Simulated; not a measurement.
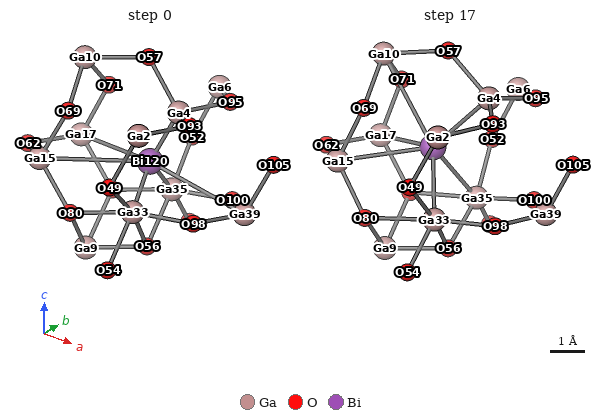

The structure of a defect cell of composition Ga$_{48}$O$_{71}$Bi before (left) and after (right) a relaxation, at one scale.

A ball-and-stick model of the atoms within 4.2 Å of the atom that moves most (axes of the cell of the calculation (origin shifted)), seen slightly off an axis.

The atoms of the start lie slightly off their symmetric places, so part of the fall in energy undoes that.

Level of theory: DFT, PBEsol, PAW, plane waves. (plane-wave cutoff 420 eV; k-point mesh 1 × 1 × 1; mesh shifted by (0.25, 0.25, 0.25); collinear spin; atoms relaxed in a fixed cell; force threshold 0.03 eV/Å; at most 80 steps)

### Describe what moved and what it gained.

The energy falls by 16.262 eV per cell of the calculation in 17 geometry steps. The largest force component goes from 27 to 0.011 eV/Å. The largest move is that of the Bi atom, 0.67 Å along [−2 0 1]. Largest moves by element: Bi 0.67 Å, Ga 0.59 Å, O 0.28 Å. The lattice vectors keep their values. Near-neighbour distances that change, for instance: Bi–Ga 3.313 → 4.010 Å, Bi–Ga 1.959 → 2.630 Å, Bi–Ga 1.836 → 2.472 Å, Bi–Ga 1.917 → 2.523 Å. Bond angles that change, for instance: O–Ga–Bi 119.3° → 87.9°, Ga–Bi–Ga 103.0° → 80.9°, Ga–Bi–Ga 114.1° → 134.1°. The run took 31 s on 1 × NVIDIA GB200 with 8 threads of Arm Neoverse-V2, peak memory 2.4 GiB.
